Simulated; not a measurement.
# SiC (rock salt): energy and pressure against volume, part 2 of 2

The task, for SiC (rock salt): map energy and pressure against volume.

DFT HSE06, scalar-relativistic, plane waves, PAW.

### 8 Volume × 0.78

Contents of input.yaml:

```yaml
crystal:
  lattice:
    - [0.0, 1.8594431447, 1.8594431447]
    - [1.8594431447, 0.0, 1.8594431447]
    - [1.8594431447, 1.8594431447, 0.0]
  atoms:
    - { symbol: Si, position: [0.0, 0.0, 0.0] }
    - { symbol: C, position: [0.5, 0.5, 0.5] }
scf:
  occupations: { method: gaussian, width: 0.05 }
output:
  forces: true
  stress: true
  eigenvalues: true
  write_density: true
  write_potential: true
  elf: true
  volumetric_format: npy
hamiltonian:
  xc: hse06
basis:
  ecutwfc: 560
kpoints:
  mp_grid: { grid: [10, 10, 10] }
```

Run with:

```sh
dft run input.yaml --threads 8 --pin off --max-ram 16384MiB --backend cpu --events-out ev --progress --plain --runs-dir out
```

The log of the run (excerpt; [...] marks lines left out):

```text
Warning: output.stress: scf.convergence.dr2_threshold = 1e-7 eV (the SCF's general default) is looser than the 2e-10 eV advised for a printed stress (1e-10 eV for each atom of the cell: 2). What an SCF threshold leaves in a stress goes as its square root, and in the free energy as the [...]
Warning: output.stress: scf.exx.energy_threshold = 1e-6 eV is looser than the 2e-8 eV advised for a stress under a hybrid functional (1e-8 eV for each atom of the cell: 2). Every SCF of the exchange loop can meet its threshold on dr2 while the loop round them stops early: no threshold on [...]
Warning: RAYON_NUM_THREADS=8 ignored (pool sized by the plan → 8); use --threads N
[...]
Pseudopotentials: kind: paw
Pseudopotential: Si, paw, valence charge 4, recommended cutoff 420 eV (normal), Si.paw
Pseudopotential: C, paw, valence charge 4, recommended cutoff 420 eV (normal), C.paw
Functional definition: HSE06
[...]
Crystal: 2 atoms, lattice volume = 12.858 Å³
Basis set: ecut = 560 eV, 387 PW (Γ), exchange–correlation on 48×48×48 points (8 copies of the dense FFT grid, shifted against one another)
[...]
hybrid outer 1: dexx = +1.912e-3 eV, tail = 3.62e-6 eV
[...]
Frozen-core exchange: fock
[...]
SCF iter   2: F=-885.351721 eV  HF=-885.351721 eV  |F-HF|=9.71e-10  |Δ(HF+E_count)|=   5.16e-8  Δρ=7.28e-6  dr2=6.78e-9  ethr=2.19e-9  ⟨swp⟩=3.0  Hψ=709  notcnv=0
[...]
hybrid outer 2: dexx = +4.151e-8 eV, tail = 1.42e-8 eV, Δε = 7.97e-4 eV (about 6.97e-5 eV left of the loop's levels)
hybrid SCF converged: 2 outer / 6 inner (+3 warm-up), last move |dexx| = 4.15e-8 eV, tail = 1.42e-8 eV
Stability not checked: this state was not tested for a lower state beside it, because the functional holds exact exchange (a hybrid, or Hartree-Fock), whose exchange loop this test does not read (fock_operator; see scf.lower_state_search)
Free energy (F): -885.351721 eV
Frozen-core exchange: fock
[...]
E sigma→0 (E₀):  -885.351721 eV
Fermi energy:    19.407092 eV
[...]
--- Forces (eV/Å), atoms counted from 1 ---
  atom   1  Si    -0.00000000    -0.00000000     0.00000000
  atom   2  C      0.00000000    -0.00000000    -0.00000000
[...]
--- Stress (GPa, compression-positive) ---
      105.452564      -0.000000       0.000000
       -0.000000     105.452564       0.000000
       -0.000000      -0.000000     105.452564
  P = ⅓ Tr σ = 105.4526 GPa (1054.526 kbar)
--- Band table (eV; the first three rows and the last of 47) ---
  k-point 0: bands = ["-5.2513", "18.4264", "18.4264", "18.4264", "28.6391", "28.6391", "28.6391", "32.7628"]
[...]
```

Run time: 7.1 s. Hardware: 8 threads of Arm Neoverse V1, shared host; peak memory 1.6 GiB.

The maps below are laid out on this run's own conventional cell (a, b, c = 3.719, 3.719, 3.719 Å).

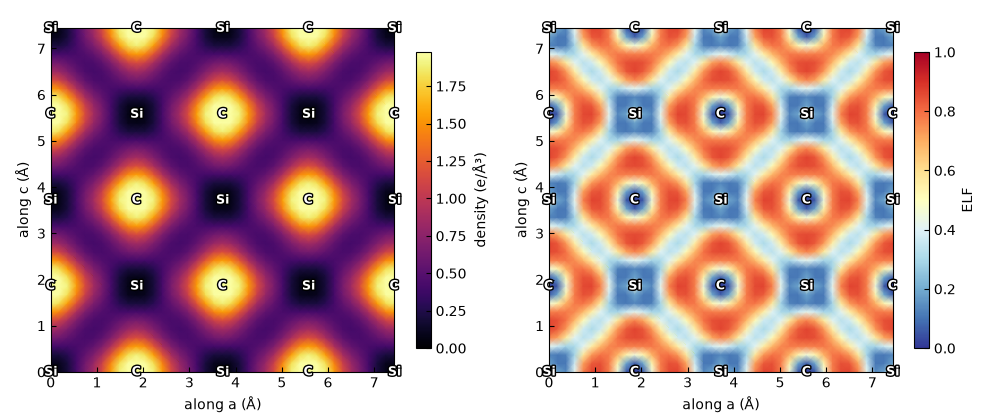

Density (left) and ELF (right) in a lattice plane of the grid's cell (edges 3.72 and 3.72 Å, at 0.000 of the third edge), which holds Si and C. Only atoms in the plane are labelled. Both are smooth fields of the valence electrons: close to the nuclei they are not physical.

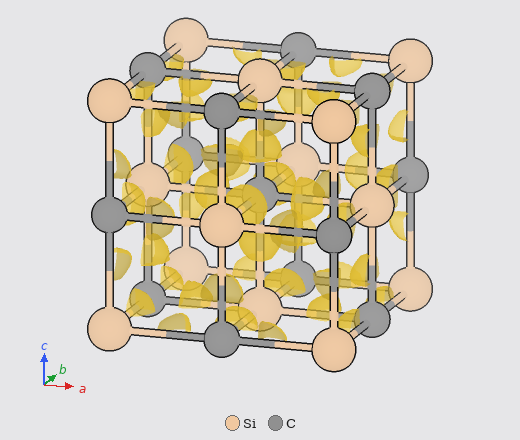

Surface of ELF = 0.80, drawn in one cell.

Outside the cores ELF peaks at 0.86 on the Si–C line, 0.9 Å from Si.

### 9 Volume × 0.74

Contents of input.yaml:

```yaml
crystal:
  lattice:
    - [0.0, 1.8270984227, 1.8270984227]
    - [1.8270984227, 0.0, 1.8270984227]
    - [1.8270984227, 1.8270984227, 0.0]
  atoms:
    - { symbol: Si, position: [0.0, 0.0, 0.0] }
    - { symbol: C, position: [0.5, 0.5, 0.5] }
scf:
  occupations: { method: gaussian, width: 0.05 }
output:
  forces: true
  stress: true
  eigenvalues: true
hamiltonian:
  xc: hse06
basis:
  ecutwfc: 560
kpoints:
  mp_grid: { grid: [10, 10, 10] }
```

Run with:

```sh
dft run input.yaml --threads 8 --pin off --max-ram 16384MiB --backend cpu --events-out ev --progress --plain --runs-dir out
```

The log of the run (excerpt; [...] marks lines left out):

```text
Warning: output.stress: scf.convergence.dr2_threshold = 1e-7 eV (the SCF's general default) is looser than the 2e-10 eV advised for a printed stress (1e-10 eV for each atom of the cell: 2). What an SCF threshold leaves in a stress goes as its square root, and in the free energy as the [...]
Warning: output.stress: scf.exx.energy_threshold = 1e-6 eV is looser than the 2e-8 eV advised for a stress under a hybrid functional (1e-8 eV for each atom of the cell: 2). Every SCF of the exchange loop can meet its threshold on dr2 while the loop round them stops early: no threshold on [...]
Warning: RAYON_NUM_THREADS=8 ignored (pool sized by the plan → 8); use --threads N
[...]
[... 4 set-up lines as earlier in the session ...]
[...]
Crystal: 2 atoms, lattice volume = 12.199 Å³
Basis set: ecut = 560 eV, 339 PW (Γ), exchange–correlation on 40×40×40 points (8 copies of the dense FFT grid, shifted against one another)
[...]
hybrid outer 1: dexx = +1.796e-3 eV, tail = 3.64e-6 eV
[...]
Frozen-core exchange: fock
[...]
SCF iter   2: F=-884.841276 eV  HF=-884.841276 eV  |F-HF|=1.09e-9  |Δ(HF+E_count)|=   5.08e-8  Δρ=7.54e-6  dr2=6.58e-9  ethr=2.07e-9  ⟨swp⟩=3.1  Hψ=714  notcnv=0
[...]
hybrid outer 2: dexx = +4.124e-8 eV, tail = 1.38e-8 eV, Δε = 7.96e-4 eV (about 7.00e-5 eV left of the loop's levels)
hybrid SCF converged: 2 outer / 6 inner (+3 warm-up), last move |dexx| = 4.12e-8 eV, tail = 1.38e-8 eV
Stability not checked: this state was not tested for a lower state beside it, because the functional holds exact exchange (a hybrid, or Hartree-Fock), whose exchange loop this test does not read (fock_operator; see scf.lower_state_search)
Free energy (F): -884.841276 eV
Frozen-core exchange: fock
[...]
E sigma→0 (E₀):  -884.841276 eV
Fermi energy:    20.428404 eV
[...]
--- Forces (eV/Å), atoms counted from 1 ---
  atom   1  Si    -0.00000000     0.00000000    -0.00000000
  atom   2  C      0.00000000     0.00000000    -0.00000000
[...]
--- Stress (GPa, compression-positive) ---
      143.994792      -0.000000      -0.000000
       -0.000000     143.994792      -0.000000
        0.000000       0.000000     143.994792
  P = ⅓ Tr σ = 143.9948 GPa (1439.948 kbar)
--- Band table (eV; the first three rows and the last of 47) ---
  k-point 0: bands = ["-4.9116", "19.5279", "19.5279", "19.5279", "29.7616", "29.7616", "29.7616", "35.1296"]
[...]
```

Run time: 6.9 s. Hardware: 8 threads of Arm Neoverse V1, shared host; peak memory 1.6 GiB.

### 10 Volume × 0.7

Edit input.yaml of step 9 so:

```diff
@@ -2,5 +2,5 @@
   lattice:
-    - [0.0, 1.8270984227, 1.8270984227]
-    - [1.8270984227, 0.0, 1.8270984227]
-    - [1.8270984227, 1.8270984227, 0.0]
+    - [0.0, 1.7935660835, 1.7935660835]
+    - [1.7935660835, 0.0, 1.7935660835]
+    - [1.7935660835, 1.7935660835, 0.0]
   atoms:
```

Run with:

```sh
dft run input.yaml --threads 8 --pin off --max-ram 16384MiB --backend cpu --events-out ev --progress --plain --runs-dir out
```

The log of the run (excerpt; [...] marks lines left out):

```text
Warning: output.stress: scf.convergence.dr2_threshold = 1e-7 eV (the SCF's general default) is looser than the 2e-10 eV advised for a printed stress (1e-10 eV for each atom of the cell: 2). What an SCF threshold leaves in a stress goes as its square root, and in the free energy as the [...]
Warning: output.stress: scf.exx.energy_threshold = 1e-6 eV is looser than the 2e-8 eV advised for a stress under a hybrid functional (1e-8 eV for each atom of the cell: 2). Every SCF of the exchange loop can meet its threshold on dr2 while the loop round them stops early: no threshold on [...]
Warning: RAYON_NUM_THREADS=8 ignored (pool sized by the plan → 8); use --threads N
[...]
[... 4 set-up lines as earlier in the session ...]
[...]
Crystal: 2 atoms, lattice volume = 11.539 Å³
Basis set: ecut = 560 eV, 331 PW (Γ), exchange–correlation on 40×40×40 points (8 copies of the dense FFT grid, shifted against one another)
[...]
hybrid outer 1: dexx = +1.703e-3 eV, tail = 3.98e-6 eV
[...]
Frozen-core exchange: fock
[...]
SCF iter   2: F=-884.153483 eV  HF=-884.153483 eV  |F-HF|=6.34e-10  |Δ(HF+E_count)|=   4.52e-8  Δρ=1.09e-5  dr2=1.23e-8  ethr=2.49e-9  ⟨swp⟩=3.1  Hψ=707  notcnv=0
[...]
hybrid outer 2: dexx = +6.235e-8 eV, tail = 2.52e-8 eV, Δε = 1.14e-3 eV (about 1.09e-4 eV left of the loop's levels)
hybrid SCF converged: 2 outer / 6 inner (+3 warm-up), last move |dexx| = 6.24e-8 eV, tail = 2.52e-8 eV
Stability not checked: this state was not tested for a lower state beside it, because the functional holds exact exchange (a hybrid, or Hartree-Fock), whose exchange loop this test does not read (fock_operator; see scf.lower_state_search)
Free energy (F): -884.153483 eV
Frozen-core exchange: fock
[...]
E sigma→0 (E₀):  -884.153483 eV
Fermi energy:    21.470272 eV
[...]
--- Forces (eV/Å), atoms counted from 1 ---
  atom   1  Si    -0.00000000     0.00000000     0.00000000
  atom   2  C      0.00000000    -0.00000000    -0.00000000
[...]
--- Stress (GPa, compression-positive) ---
      192.025376       0.000000       0.000000
        0.000000     192.025376       0.000000
        0.000000       0.000000     192.025376
  P = ⅓ Tr σ = 192.0254 GPa (1920.254 kbar)
--- Band table (eV; the first three rows and the last of 47) ---
  k-point 0: bands = ["-4.5285", "20.7397", "20.7397", "20.7397", "30.9891", "30.9891", "30.9891", "37.7324"]
[...]
```

It took 6.7 s on 8 threads of Arm Neoverse V1, shared host; peak memory 1.6 GiB.

### 11 Energy and pressure against volume

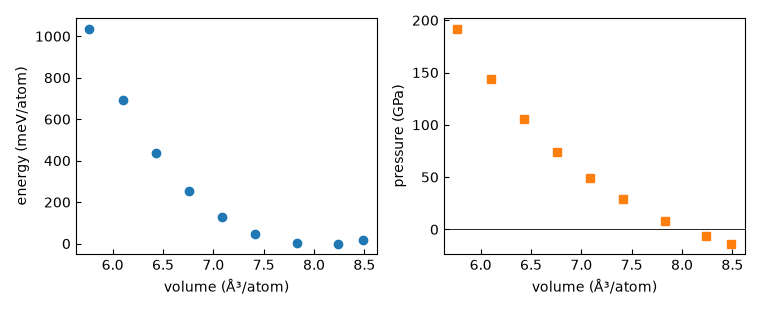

Energy and pressure against volume.

### 12 The runs side by side

The summary covers parts 1 to 2.

| step | volume (Å³/atom) | pressure (GPa) | energy above the lowest (meV/atom) | gap on the mesh (eV) | time |
| --- | --- | --- | --- | --- | --- |
| 2 | 8.49 | -13.6 | 16.2 | 0.00 | 9.8 s |
| 3 | 8.24 | -6.8 | 0.0 | 0.00 | 9.2 s |
| 4 | 7.83 | 8.5 | 1.7 | 0.12 | 9.2 s |
| 5 | 7.42 | 28.7 | 48.3 | 0.62 | 9.5 s |
| 6 | 7.09 | 49.2 | 127.7 | 1.05 | 8.7 s |
| 7 | 6.76 | 74.4 | 253.9 | 1.48 | 7.7 s |
| 8 | 6.43 | 105.5 | 437.8 | 1.96 | 7.1 s |
| 9 | 6.10 | 144.0 | 693.0 | 1.80 | 6.9 s |
| 10 | 5.77 | 192.0 | 1036.9 | 1.46 | 6.7 s |

In words: One third-order fit doesn't meet energies and pressures over this whole range closely enough, so no modulus is quoted.
